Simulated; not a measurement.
Input of the run:

```
crystal:
  lattice:
    - [0.0, 5.092399, 0.0]
    - [5.092399, 0.0, 0.0]
    - [2.546199, 2.546199, -6.036056]
  atoms:
    - { symbol: Pb, position: [0.75, 0.25, 0.5] }
    - { symbol: Pb, position: [0.25, 0.75, 0.5] }
    - { symbol: Pb, position: [0.377, 0.377, 0.246] }
    - { symbol: Pb, position: [0.623, 0.623, 0.754] }
    - { symbol: Sr, position: [0.0, 0.0, 0.0] }
  symmetry: { tolerance: 0.0003 }
kpoints:
  mp_grid: { grid: [7, 7, 6], shift: [0, 0, 0] }
  band_path:
    path:
      - [0.0, 0.0, 0.0]
      - [0.5, 0.5, 0.5]
      - [0.5, 0.5, 0.25]
      - [0.0, 0.5, 0.0]
      - [0.0, 0.0, 0.0]
      - [0.0, 0.0, -0.5]
      - [0.0, 0.41102903, -0.29448549]
    npoints: 8
magnetization:
  spin_polarized: false
scf:
  occupations: { method: fermi_dirac, width: 0.0482 }
  lower_state_search: "off"
  max_iter: 200
hamiltonian:
  pseudopotentials: { kind: paw }
  xc: pbe
basis:
  ecutwfc: 420
  fft_grid_basis: typed
output:
  forces: true
  stress: true
  eigenvalues: true
  bader: true
  populations: true
  elf: true
  write_potential: true
  volumetric_format: npy
  dos:
    e_range: [-12, 8]
    de: 0.05
    projected: { site_lists: { Pb: [Pb], Sr: [Sr] } }
checkpoint:
  read: saved_state
```

Predict the main features of the band structure and density of states. The path is Γ–X–P–N–Γ–M–S.

A metal: 3 bands cross the Fermi level along this path. Bands cross the Fermi level on Γ–X, P–N, N–Γ, Γ–M and M–S, and not on X–P. At N the nearest levels lie 0.26 eV below and 1.08 eV above the Fermi level. The density of states at the Fermi level is about 1.6 per eV and cell (mean within 0.25 eV), or 0.32 per atom.

The structure was built from a prototype or by substitution, so it need not be a known phase. The atoms aren't at rest in this cell (largest force 1.3 eV/Å), so the relaxed material can differ. The cell is at 10 GPa in this functional. Spin-orbit coupling is left out, which matters for Pb.

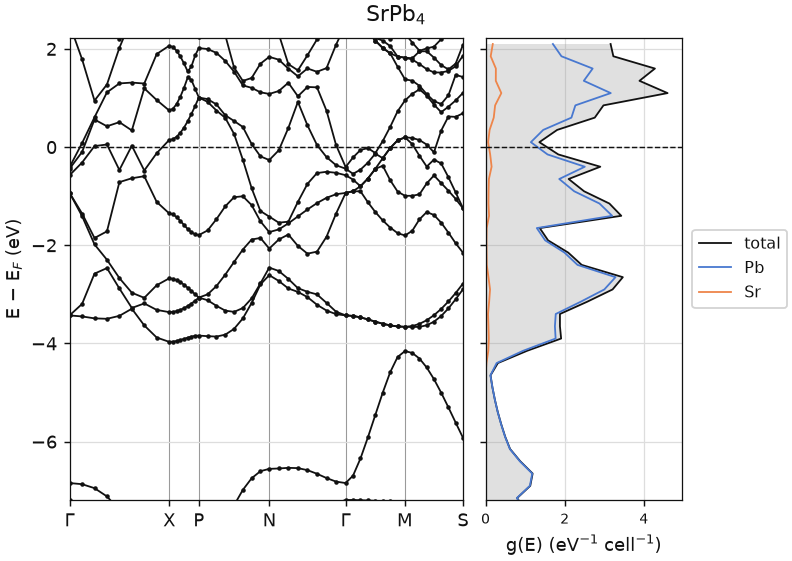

Band structure and density of states. Energies are counted from the Fermi level. The path runs straight from each named point to the next. The partial curves are projected on Löwdin-orthogonalised atomic shells.

Figure made from data computed with an electronic-structure code.

The run behind this (5 atoms in its input) took 68 s of wall time on one thread (processor not recorded). The program was a development build.
